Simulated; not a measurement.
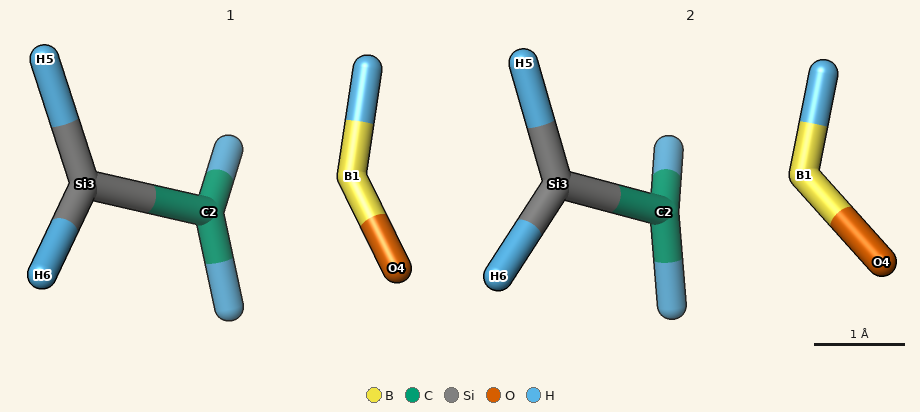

Two geometries of CH5BOSi, drawn at one scale. One is the start of a relaxation, the other its converged end. The picture is a stick view, seen face on.

Method: RKS PBE-D4/def2-SVP. Settings: force threshold 0.03 eV/Å; at most 250 steps.

Which geometry has the lower energy?

Answer. Structure 1 is the relaxed one. It is one of the separated reactants of a reaction. Over 13 accepted moves (15 points after the start) the energy falls by 2.713 eV. The largest force component goes from 9.8 to 0.014 eV/Å. The line search rejected the trial steps at points 4, 14 of the run. The largest move after the best rigid fit is that of the O atom, 0.34 Å. By element the largest moves are O 0.34 Å, H 0.28 Å, Si 0.15 Å, C 0.12 Å, B 0.12 Å. Among the contacts that change: B–O 1.500 → 1.245 Å, B–Si 2.753 → 2.991 Å, C–Si 1.543 → 1.759 Å, B–C 1.861 → 1.988 Å. Among the angles between lasting bonds that change: O–B–H 123.3° → 142.7°, Si–C–H 111.7° → 118.5°, H–Si–H 119.3° → 114.4°.

Timing: the run behind this (9 atoms in its input) took 21 s of wall time on 2 threads of Arm Neoverse V2. Launch command: `dft run in.yaml --threads 2 --pin off --events-out ev --progress --plain --max-ram 4352MiB`. The host was shared with other jobs. The program was a development build.
